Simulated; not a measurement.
## Run report: WH4Cl2O3, molecular dynamics (part 1 of 3)

- system: WH4Cl2O3
- method: RKS PBE0-D4/def2-SVP

It belongs to a series of runs on one base structure; here: dynamics from the highest image of the converged band. Figures and captions count atoms from 1; the log counts them from 0 in places.

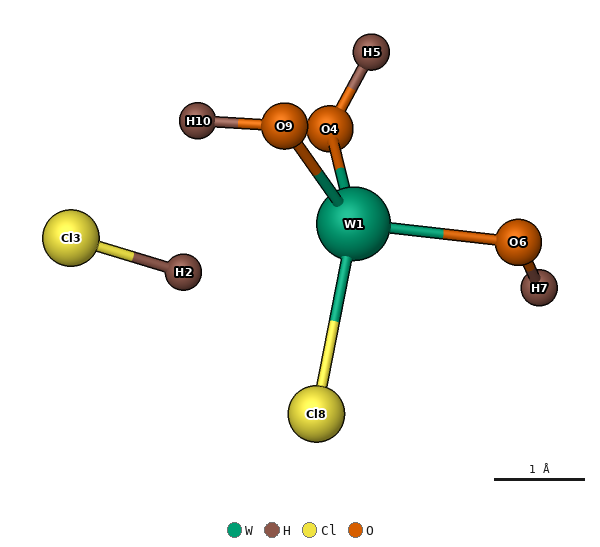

**Figure 1.** The structure as given in the input (ball-and-stick view, seen at a tilt; atoms are numbered from 1 in the order of the input). Sticks mark near contacts.

## Input file
```yaml
crystal:
  periodic: [false, false, false]
  atoms:
    - { symbol: W, position_ang: [-0.525299, -0.047632, -0.255139] }
    - { symbol: H, position_ang: [1.296456, 0.182431, 0.945513] }
    - { symbol: Cl, position_ang: [2.5735, 0.357278, 0.499778] }
    - { symbol: O, position_ang: [-0.411318, 1.723787, 0.39365] }
    - { symbol: H, position_ang: [-0.880743, 2.35922, -0.179231] }
    - { symbol: O, position_ang: [-2.378925, -0.183931, -0.037282] }
    - { symbol: H, position_ang: [-2.67148, -0.147226, 0.894867] }
    - { symbol: Cl, position_ang: [-0.014784, -2.177296, 0.406479] }
    - { symbol: O, position_ang: [0.335865, 0.129557, -1.908485] }
    - { symbol: H, position_ang: [1.294425, 0.297009, -1.802249] }
basis:
  gaussian: { orbitals: def2-SVP }
hamiltonian:
  xc: pbe0
  dispersion: d4
md:
  timestep: 0.5
  n_steps: 200
  ensemble: nve
  temperature: 300.0
  initial_velocities: maxwell_boltzmann
  seed: 7799
```

Launched with:
```bash
dft run input.yaml --threads 4 --pin off --max-ram 5120MiB --backend cpu --events-out ev --progress --plain --runs-dir out
```

## What the program printed
```
Engine: dft, aarch64-unknown-linux-gnu
Functional definition: PBE0
  parameter a = 0.25
  parameter kappa = 0.804
  parameter beta = 0.06672455060314922
  exchange = (1 - a)*pbe_x(kappa = kappa, mu = beta*pi^2/3) + a*exact_x
  correlation = pbe_c(beta = beta)
1333 factors; integrals over basis functions are off by at most 2.1e-4 eV
mean field evaluation 1: about -33041.0416 eV, gradient 8.0e1 eV
mean field evaluation 2: about -32962.6451 eV, gradient 2.2e2 eV
mean field evaluation 4: about -33052.1543 eV, gradient 1.4e1 eV
mean field evaluation 8: about -33052.6923 eV, gradient 8.4e-1 eV
mean field evaluation 16: about -33052.6942 eV, gradient 2.0e-3 eV
mean field -33052.69418524 eV, -1214.6641073869 hartree, gradient 8.7e-5 eV, S^2 0.000000; 0 other end points of the search recorded, 0 dependent functions left out
the calculation of the forces begins
reference -33052.69423798 eV, -1214.6641093249 hartree; 38, 38 occupied and 92, 92 virtual orbitals, 1333 factors
md step     0: t =     0.00 fs  T =   300.0 K  F+E_penalty+E_count = -33052.95494958 eV  E_kin = 0.310224 eV  conserved = -33052.64472558 eV  (37 SCF iters)
these checks for a lower state are left out or cut short: starts, cluster_reference, orbital_swaps, neighbouring_geometries, increment
1333 factors; integrals over basis functions are off by at most 2.2e-4 eV
mean field -33052.68778228 eV, -1214.6638720822 hartree, gradient 1.6e-5 eV, S^2 0.000000; 0 other end points of the search recorded, 0 dependent functions left out
the calculation of the forces begins
reference -33052.68783499 eV, -1214.6638740193 hartree; 38, 38 occupied and 92, 92 virtual orbitals, 1333 factors
md step     1: t =     0.50 fs  T =   294.0 K  F+E_penalty+E_count = -33052.94852236 eV  E_kin = 0.304021 eV  conserved = -33052.64450111 eV  (43 SCF iters, 9 dispersion substeps)
[... from here on the SCF iterations and repeated set-up lines of each step are left out, up to the last step ...]
md step     2: t =     1.00 fs  T =   278.5 K  F+E_penalty+E_count = -33052.93210789 eV  E_kin = 0.288041 eV  conserved = -33052.64406734 eV  (42 SCF iters, 9 dispersion substeps)
md step     3: t =     1.50 fs  T =   259.8 K  F+E_penalty+E_count = -33052.91230068 eV  E_kin = 0.268680 eV  conserved = -33052.64362034 eV  (43 SCF iters, 9 dispersion substeps)
md step     4: t =     2.00 fs  T =   244.4 K  F+E_penalty+E_count = -33052.89605105 eV  E_kin = 0.252736 eV  conserved = -33052.64331552 eV  (43 SCF iters, 9 dispersion substeps)
md step     5: t =     2.50 fs  T =   236.9 K  F+E_penalty+E_count = -33052.88816668 eV  E_kin = 0.244929 eV  conserved = -33052.64323738 eV  (42 SCF iters, 9 dispersion substeps)
md step     6: t =     3.00 fs  T =   238.4 K  F+E_penalty+E_count = -33052.88990715 eV  E_kin = 0.246508 eV  conserved = -33052.64339905 eV  (42 SCF iters, 9 dispersion substeps)
md step     7: t =     3.50 fs  T =   246.6 K  F+E_penalty+E_count = -33052.89874611 eV  E_kin = 0.254997 eV  conserved = -33052.64374947 eV  (43 SCF iters, 9 dispersion substeps)
md step     8: t =     4.00 fs  T =   256.3 K  F+E_penalty+E_count = -33052.90920440 eV  E_kin = 0.265025 eV  conserved = -33052.64417983 eV  (43 SCF iters, 9 dispersion substeps)
md step     9: t =     4.50 fs  T =   261.2 K  F+E_penalty+E_count = -33052.91463750 eV  E_kin = 0.270106 eV  conserved = -33052.64453132 eV  (44 SCF iters, 9 dispersion substeps)
md step    10: t =     5.00 fs  T =   256.4 K  F+E_penalty+E_count = -33052.90977357 eV  E_kin = 0.265143 eV  conserved = -33052.64463022 eV  (43 SCF iters, 9 dispersion substeps)
md step    11: t =     5.50 fs  T =   240.8 K  F+E_penalty+E_count = -33052.89337939 eV  E_kin = 0.249009 eV  conserved = -33052.64437028 eV  (43 SCF iters, 9 dispersion substeps)
md step    12: t =     6.00 fs  T =   218.5 K  F+E_penalty+E_count = -33052.86975488 eV  E_kin = 0.225935 eV  conserved = -33052.64382031 eV  (43 SCF iters, 9 dispersion substeps)
md step    13: t =     6.50 fs  T =   197.5 K  F+E_penalty+E_count = -33052.84750140 eV  E_kin = 0.204242 eV  conserved = -33052.64325920 eV  (43 SCF iters, 9 dispersion substeps)
md step    14: t =     7.00 fs  T =   185.8 K  F+E_penalty+E_count = -33052.83521356 eV  E_kin = 0.192181 eV  conserved = -33052.64303294 eV  (43 SCF iters, 9 dispersion substeps)
md step    15: t =     7.50 fs  T =   186.7 K  F+E_penalty+E_count = -33052.83631354 eV  E_kin = 0.193018 eV  conserved = -33052.64329521 eV  (42 SCF iters, 9 dispersion substeps)
md step    16: t =     8.00 fs  T =   196.2 K  F+E_penalty+E_count = -33052.84679327 eV  E_kin = 0.202919 eV  conserved = -33052.64387409 eV  (42 SCF iters, 9 dispersion substeps)
md step    17: t =     8.50 fs  T =   206.3 K  F+E_penalty+E_count = -33052.85775495 eV  E_kin = 0.213342 eV  conserved = -33052.64441258 eV  (39 SCF iters, 9 dispersion substeps)
md step    18: t =     9.00 fs  T =   209.0 K  F+E_penalty+E_count = -33052.86074850 eV  E_kin = 0.216116 eV  conserved = -33052.64463261 eV  (43 SCF iters, 9 dispersion substeps)
md step    19: t =     9.50 fs  T =   200.8 K  F+E_penalty+E_count = -33052.85207010 eV  E_kin = 0.207592 eV  conserved = -33052.64447807 eV  (42 SCF iters, 9 dispersion substeps)
md step    20: t =    10.00 fs  T =   183.5 K  F+E_penalty+E_count = -33052.83379687 eV  E_kin = 0.189721 eV  conserved = -33052.64407623 eV  (43 SCF iters, 9 dispersion substeps)
md step    21: t =    10.50 fs  T =   162.8 K  F+E_penalty+E_count = -33052.81196896 eV  E_kin = 0.168348 eV  conserved = -33052.64362114 eV  (43 SCF iters, 9 dispersion substeps)
md step    22: t =    11.00 fs  T =   145.4 K  F+E_penalty+E_count = -33052.79361012 eV  E_kin = 0.150329 eV  conserved = -33052.64328099 eV  (44 SCF iters, 9 dispersion substeps)
md step    23: t =    11.50 fs  T =   136.3 K  F+E_penalty+E_count = -33052.78405116 eV  E_kin = 0.140896 eV  conserved = -33052.64315549 eV  (42 SCF iters, 9 dispersion substeps)
md step    24: t =    12.00 fs  T =   137.3 K  F+E_penalty+E_count = -33052.78528347 eV  E_kin = 0.142012 eV  conserved = -33052.64327164 eV  (42 SCF iters, 9 dispersion substeps)
md step    25: t =    12.50 fs  T =   146.9 K  F+E_penalty+E_count = -33052.79549014 eV  E_kin = 0.151899 eV  conserved = -33052.64359153 eV  (42 SCF iters, 9 dispersion substeps)
md step    26: t =    13.00 fs  T =   160.2 K  F+E_penalty+E_count = -33052.80966444 eV  E_kin = 0.165645 eV  conserved = -33052.64401909 eV  (42 SCF iters, 9 dispersion substeps)
md step    27: t =    13.50 fs  T =   171.0 K  F+E_penalty+E_count = -33052.82119564 eV  E_kin = 0.176789 eV  conserved = -33052.64440633 eV  (42 SCF iters, 9 dispersion substeps)
md step    28: t =    14.00 fs  T =   173.8 K  F+E_penalty+E_count = -33052.82425830 eV  E_kin = 0.179679 eV  conserved = -33052.64457891 eV  (43 SCF iters, 9 dispersion substeps)
md step    29: t =    14.50 fs  T =   166.4 K  F+E_penalty+E_count = -33052.81651538 eV  E_kin = 0.172108 eV  conserved = -33052.64440747 eV  (41 SCF iters, 9 dispersion substeps)
md step    30: t =    15.00 fs  T =   151.9 K  F+E_penalty+E_count = -33052.80098722 eV  E_kin = 0.157072 eV  conserved = -33052.64391556 eV  (43 SCF iters, 9 dispersion substeps)
md step    31: t =    15.50 fs  T =   137.5 K  F+E_penalty+E_count = -33052.78549572 eV  E_kin = 0.142154 eV  conserved = -33052.64334148 eV  (43 SCF iters, 9 dispersion substeps)
md step    32: t =    16.00 fs  T =   131.4 K  F+E_penalty+E_count = -33052.77891800 eV  E_kin = 0.135881 eV  conserved = -33052.64303717 eV  (42 SCF iters, 9 dispersion substeps)
md step    33: t =    16.50 fs  T =   138.0 K  F+E_penalty+E_count = -33052.78589065 eV  E_kin = 0.142674 eV  conserved = -33052.64321635 eV  (42 SCF iters, 9 dispersion substeps)
md step    34: t =    17.00 fs  T =   154.6 K  F+E_penalty+E_count = -33052.80365866 eV  E_kin = 0.159887 eV  conserved = -33052.64377160 eV  (41 SCF iters, 9 dispersion substeps)
md step    35: t =    17.50 fs  T =   173.4 K  F+E_penalty+E_count = -33052.82367281 eV  E_kin = 0.179314 eV  conserved = -33052.64435921 eV  (43 SCF iters, 9 dispersion substeps)
md step    36: t =    18.00 fs  T =   185.7 K  F+E_penalty+E_count = -33052.83672088 eV  E_kin = 0.192058 eV  conserved = -33052.64466266 eV  (40 SCF iters, 9 dispersion substeps)
md step    37: t =    18.50 fs  T =   186.8 K  F+E_penalty+E_count = -33052.83778375 eV  E_kin = 0.193206 eV  conserved = -33052.64457771 eV  (43 SCF iters, 9 dispersion substeps)
md step    38: t =    19.00 fs  T =   177.5 K  F+E_penalty+E_count = -33052.82780117 eV  E_kin = 0.183594 eV  conserved = -33052.64420682 eV  (44 SCF iters, 9 dispersion substeps)
md step    39: t =    19.50 fs  T =   163.0 K  F+E_penalty+E_count = -33052.81226198 eV  E_kin = 0.168517 eV  conserved = -33052.64374491 eV  (43 SCF iters, 9 dispersion substeps)
md step    40: t =    20.00 fs  T =   149.8 K  F+E_penalty+E_count = -33052.79823993 eV  E_kin = 0.154866 eV  conserved = -33052.64337398 eV  (43 SCF iters, 9 dispersion substeps)
md step    41: t =    20.50 fs  T =   143.4 K  F+E_penalty+E_count = -33052.79151946 eV  E_kin = 0.148311 eV  conserved = -33052.64320818 eV  (42 SCF iters, 9 dispersion substeps)
md step    42: t =    21.00 fs  T =   146.4 K  F+E_penalty+E_count = -33052.79472084 eV  E_kin = 0.151435 eV  conserved = -33052.64328536 eV  (42 SCF iters, 9 dispersion substeps)
md step    43: t =    21.50 fs  T =   157.7 K  F+E_penalty+E_count = -33052.80664519 eV  E_kin = 0.163069 eV  conserved = -33052.64357639 eV  (41 SCF iters, 9 dispersion substeps)
md step    44: t =    22.00 fs  T =   172.9 K  F+E_penalty+E_count = -33052.82273713 eV  E_kin = 0.178743 eV  conserved = -33052.64399449 eV  (40 SCF iters, 9 dispersion substeps)
md step    45: t =    22.50 fs  T =   185.8 K  F+E_penalty+E_count = -33052.83651753 eV  E_kin = 0.192117 eV  conserved = -33052.64440050 eV  (40 SCF iters, 9 dispersion substeps)
md step    46: t =    23.00 fs  T =   190.7 K  F+E_penalty+E_count = -33052.84184550 eV  E_kin = 0.197225 eV  conserved = -33052.64462069 eV  (40 SCF iters, 9 dispersion substeps)
md step    47: t =    23.50 fs  T =   184.8 K  F+E_penalty+E_count = -33052.83562823 eV  E_kin = 0.191118 eV  conserved = -33052.64450975 eV  (40 SCF iters, 9 dispersion substeps)
md step    48: t =    24.00 fs  T =   170.1 K  F+E_penalty+E_count = -33052.81995821 eV  E_kin = 0.175901 eV  conserved = -33052.64405697 eV  (41 SCF iters, 9 dispersion substeps)
md step    49: t =    24.50 fs  T =   153.4 K  F+E_penalty+E_count = -33052.80207909 eV  E_kin = 0.158611 eV  conserved = -33052.64346820 eV  (41 SCF iters, 9 dispersion substeps)
md step    50: t =    25.00 fs  T =   143.1 K  F+E_penalty+E_count = -33052.79110664 eV  E_kin = 0.148010 eV  conserved = -33052.64309698 eV  (41 SCF iters, 9 dispersion substeps)
md step    51: t =    25.50 fs  T =   144.6 K  F+E_penalty+E_count = -33052.79269433 eV  E_kin = 0.149494 eV  conserved = -33052.64320020 eV  (44 SCF iters, 9 dispersion substeps)
md step    52: t =    26.00 fs  T =   156.2 K  F+E_penalty+E_count = -33052.80524815 eV  E_kin = 0.161529 eV  conserved = -33052.64371928 eV  (42 SCF iters, 9 dispersion substeps)
md step    53: t =    26.50 fs  T =   170.7 K  F+E_penalty+E_count = -33052.82080749 eV  E_kin = 0.176485 eV  conserved = -33052.64432267 eV  (42 SCF iters, 9 dispersion substeps)
md step    54: t =    27.00 fs  T =   179.2 K  F+E_penalty+E_count = -33052.82997734 eV  E_kin = 0.185310 eV  conserved = -33052.64466774 eV  (41 SCF iters, 9 dispersion substeps)
md step    55: t =    27.50 fs  T =   176.5 K  F+E_penalty+E_count = -33052.82714449 eV  E_kin = 0.182527 eV  conserved = -33052.64461746 eV  (41 SCF iters, 9 dispersion substeps)
md step    56: t =    28.00 fs  T =   162.9 K  F+E_penalty+E_count = -33052.81272866 eV  E_kin = 0.168470 eV  conserved = -33052.64425862 eV  (38 SCF iters, 9 dispersion substeps)
md step    57: t =    28.50 fs  T =   143.4 K  F+E_penalty+E_count = -33052.79202541 eV  E_kin = 0.148237 eV  conserved = -33052.64378824 eV  (41 SCF iters, 9 dispersion substeps)
md step    58: t =    29.00 fs  T =   124.6 K  F+E_penalty+E_count = -33052.77223399 eV  E_kin = 0.128838 eV  conserved = -33052.64339604 eV  (41 SCF iters, 9 dispersion substeps)
md step    59: t =    29.50 fs  T =   112.4 K  F+E_penalty+E_count = -33052.75947474 eV  E_kin = 0.116273 eV  conserved = -33052.64320173 eV  (42 SCF iters, 9 dispersion substeps)
md step    60: t =    30.00 fs  T =   109.8 K  F+E_penalty+E_count = -33052.75682350 eV  E_kin = 0.113577 eV  conserved = -33052.64324647 eV  (42 SCF iters, 9 dispersion substeps)
md step    61: t =    30.50 fs  T =   116.1 K  F+E_penalty+E_count = -33052.76358891 eV  E_kin = 0.120081 eV  conserved = -33052.64350744 eV  (41 SCF iters, 9 dispersion substeps)
md step    62: t =    31.00 fs  T =   127.4 K  F+E_penalty+E_count = -33052.77567156 eV  E_kin = 0.131764 eV  conserved = -33052.64390762 eV  (41 SCF iters, 9 dispersion substeps)
md step    63: t =    31.50 fs  T =   137.8 K  F+E_penalty+E_count = -33052.78683784 eV  E_kin = 0.142518 eV  conserved = -33052.64431948 eV  (42 SCF iters, 9 dispersion substeps)
md step    64: t =    32.00 fs  T =   141.4 K  F+E_penalty+E_count = -33052.79081192 eV  E_kin = 0.146237 eV  conserved = -33052.64457447 eV  (42 SCF iters, 9 dispersion substeps)
md step    65: t =    32.50 fs  T =   134.8 K  F+E_penalty+E_count = -33052.78392339 eV  E_kin = 0.139406 eV  conserved = -33052.64451695 eV  (42 SCF iters, 9 dispersion substeps)
md step    66: t =    33.00 fs  T =   119.2 K  F+E_penalty+E_count = -33052.76741489 eV  E_kin = 0.123305 eV  conserved = -33052.64410986 eV  (43 SCF iters, 9 dispersion substeps)
md step    67: t =    33.50 fs  T =   100.9 K  F+E_penalty+E_count = -33052.74782463 eV  E_kin = 0.104297 eV  conserved = -33052.64352769 eV  (42 SCF iters, 9 dispersion substeps)
md step    68: t =    34.00 fs  T =    88.1 K  F+E_penalty+E_count = -33052.73417288 eV  E_kin = 0.091060 eV  conserved = -33052.64311338 eV  (41 SCF iters, 9 dispersion substeps)
md step    69: t =    34.50 fs  T =    86.7 K  F+E_penalty+E_count = -33052.73277452 eV  E_kin = 0.089627 eV  conserved = -33052.64314786 eV  (41 SCF iters, 9 dispersion substeps)
md step    70: t =    35.00 fs  T =    96.2 K  F+E_penalty+E_count = -33052.74309430 eV  E_kin = 0.099481 eV  conserved = -33052.64361324 eV  (41 SCF iters, 9 dispersion substeps)
md step    71: t =    35.50 fs  T =   110.1 K  F+E_penalty+E_count = -33052.75802398 eV  E_kin = 0.113822 eV  conserved = -33052.64420220 eV  (40 SCF iters, 9 dispersion substeps)
md step    72: t =    36.00 fs  T =   119.8 K  F+E_penalty+E_count = -33052.76843846 eV  E_kin = 0.123871 eV  conserved = -33052.64456725 eV  (41 SCF iters, 9 dispersion substeps)
md step    73: t =    36.50 fs  T =   119.8 K  F+E_penalty+E_count = -33052.76845016 eV  E_kin = 0.123896 eV  conserved = -33052.64455385 eV  (41 SCF iters, 9 dispersion substeps)
md step    74: t =    37.00 fs  T =   109.9 K  F+E_penalty+E_count = -33052.75791280 eV  E_kin = 0.113678 eV  conserved = -33052.64423436 eV  (42 SCF iters, 9 dispersion substeps)
md step    75: t =    37.50 fs  T =    94.5 K  F+E_penalty+E_count = -33052.74149778 eV  E_kin = 0.097701 eV  conserved = -33052.64379678 eV  (40 SCF iters, 9 dispersion substeps)
md step    76: t =    38.00 fs  T =    79.7 K  F+E_penalty+E_count = -33052.72588091 eV  E_kin = 0.082458 eV  conserved = -33052.64342333 eV  (41 SCF iters, 9 dispersion substeps)
md step    77: t =    38.50 fs  T =    71.2 K  F+E_penalty+E_count = -33052.71688669 eV  E_kin = 0.073659 eV  conserved = -33052.64322743 eV  (42 SCF iters, 9 dispersion substeps)
md step    78: t =    39.00 fs  T =    71.9 K  F+E_penalty+E_count = -33052.71761431 eV  E_kin = 0.074363 eV  conserved = -33052.64325124 eV  (42 SCF iters, 9 dispersion substeps)
md step    79: t =    39.50 fs  T =    81.4 K  F+E_penalty+E_count = -33052.72770188 eV  E_kin = 0.084221 eV  conserved = -33052.64348070 eV  (42 SCF iters, 9 dispersion substeps)
md step    80: t =    40.00 fs  T =    96.4 K  F+E_penalty+E_count = -33052.74353611 eV  E_kin = 0.099681 eV  conserved = -33052.64385549 eV  (42 SCF iters, 9 dispersion substeps)
md step    81: t =    40.50 fs  T =   111.2 K  F+E_penalty+E_count = -33052.75926614 eV  E_kin = 0.115001 eV  conserved = -33052.64426533 eV  (41 SCF iters, 9 dispersion substeps)
md step    82: t =    41.00 fs  T =   120.0 K  F+E_penalty+E_count = -33052.76862697 eV  E_kin = 0.124075 eV  conserved = -33052.64455215 eV  (41 SCF iters, 9 dispersion substeps)
md step    83: t =    41.50 fs  T =   118.8 K  F+E_penalty+E_count = -33052.76743735 eV  E_kin = 0.122882 eV  conserved = -33052.64455517 eV  (41 SCF iters, 9 dispersion substeps)
md step    84: t =    42.00 fs  T =   108.1 K  F+E_penalty+E_count = -33052.75601284 eV  E_kin = 0.111803 eV  conserved = -33052.64420951 eV  (40 SCF iters, 9 dispersion substeps)
md step    85: t =    42.50 fs  T =    93.2 K  F+E_penalty+E_count = -33052.73997893 eV  E_kin = 0.096329 eV  conserved = -33052.64365016 eV  (41 SCF iters, 9 dispersion substeps)
md step    86: t =    43.00 fs  T =    82.1 K  F+E_penalty+E_count = -33052.72804613 eV  E_kin = 0.084849 eV  conserved = -33052.64319676 eV  (40 SCF iters, 9 dispersion substeps)
md step    87: t =    43.50 fs  T =    81.2 K  F+E_penalty+E_count = -33052.72714594 eV  E_kin = 0.083996 eV  conserved = -33052.64314977 eV  (41 SCF iters, 9 dispersion substeps)
md step    88: t =    44.00 fs  T =    91.3 K  F+E_penalty+E_count = -33052.73798024 eV  E_kin = 0.094437 eV  conserved = -33052.64354334 eV  (41 SCF iters, 9 dispersion substeps)
md step    89: t =    44.50 fs  T =   106.8 K  F+E_penalty+E_count = -33052.75452674 eV  E_kin = 0.110415 eV  conserved = -33052.64411147 eV  (41 SCF iters, 9 dispersion substeps)
md step    90: t =    45.00 fs  T =   119.4 K  F+E_penalty+E_count = -33052.76796982 eV  E_kin = 0.123460 eV  conserved = -33052.64450996 eV  (41 SCF iters, 9 dispersion substeps)
md step    91: t =    45.50 fs  T =   123.1 K  F+E_penalty+E_count = -33052.77189038 eV  E_kin = 0.127332 eV  conserved = -33052.64455793 eV  (42 SCF iters, 9 dispersion substeps)
md step    92: t =    46.00 fs  T =   116.9 K  F+E_penalty+E_count = -33052.76515666 eV  E_kin = 0.120860 eV  conserved = -33052.64429698 eV  (40 SCF iters, 9 dispersion substeps)
md step    93: t =    46.50 fs  T =   104.0 K  F+E_penalty+E_count = -33052.75148394 eV  E_kin = 0.107590 eV  conserved = -33052.64389394 eV  (41 SCF iters, 9 dispersion substeps)
md step    94: t =    47.00 fs  T =    90.4 K  F+E_penalty+E_count = -33052.73697224 eV  E_kin = 0.093451 eV  conserved = -33052.64352143 eV  (41 SCF iters, 9 dispersion substeps)
md step    95: t =    47.50 fs  T =    81.3 K  F+E_penalty+E_count = -33052.72741055 eV  E_kin = 0.084115 eV  conserved = -33052.64329554 eV  (36 SCF iters, 9 dispersion substeps)
md step    96: t =    48.00 fs  T =    80.4 K  F+E_penalty+E_count = -33052.72637267 eV  E_kin = 0.083104 eV  conserved = -33052.64326882 eV  (41 SCF iters, 9 dispersion substeps)
md step    97: t =    48.50 fs  T =    87.9 K  F+E_penalty+E_count = -33052.73430401 eV  E_kin = 0.090860 eV  conserved = -33052.64344431 eV  (41 SCF iters, 9 dispersion substeps)
md step    98: t =    49.00 fs  T =   101.2 K  F+E_penalty+E_count = -33052.74845527 eV  E_kin = 0.104675 eV  conserved = -33052.64378012 eV  (41 SCF iters, 9 dispersion substeps)
md step    99: t =    49.50 fs  T =   115.5 K  F+E_penalty+E_count = -33052.76359527 eV  E_kin = 0.119413 eV  conserved = -33052.64418243 eV  (41 SCF iters, 9 dispersion substeps)
```

Timing: the PBE0-D4/def2-SVP dynamics run behind this (10 atoms in its input) took 11 min of wall time on 4 threads of Arm Neoverse V1, with a peak memory of 0.36 GiB. The host was shared, and the program was a development build.
